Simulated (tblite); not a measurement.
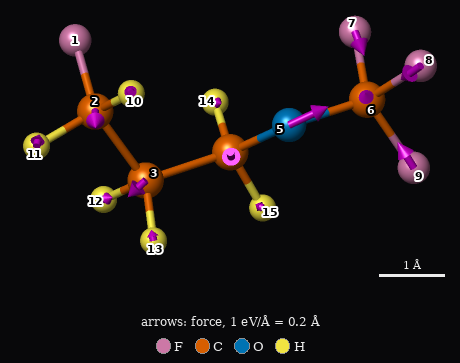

Starting geometry of C₄H₆F₄O with the computed forces as purple arrows. Style: ball-and-stick. Shown at a tilt.

Computed with tblite, GFN2-xTB geometry optimisation, gas phase. 

### Is this structure relaxed? If not, where do the atoms go?

It isn't relaxed: the largest force vector, on the O atom, is 3.42 eV/Å. The final displacements have little in common with the starting forces (cosine between the two patterns 0.27). An H atom moves most after the best rigid fit: 0.39 Å. Largest moves by element: H 0.39 Å, F 0.32 Å, C 0.13 Å, O 0.05 Å. Among the contacts that change: C–F 1.405 → 1.327 Å, C–O 1.381 → 1.445 Å, C–O 1.377 → 1.315 Å, C–F 1.402 → 1.349 Å. Among the angles between lasting bonds that change: H–C–H 101.8° → 110.4°, C–C–O 114.5° → 107.5°, F–C–H 113.5° → 106.7°. After 76 geometry steps the energy has fallen by 0.782 eV.

Time and hardware: the GFN2-xTB geometry optimisation behind this (15 atoms in its input) needed 0.49 s of wall time on one thread of Arm Neoverse V1, with a peak memory of 0.18 GiB. The host was shared, so the time is rough.
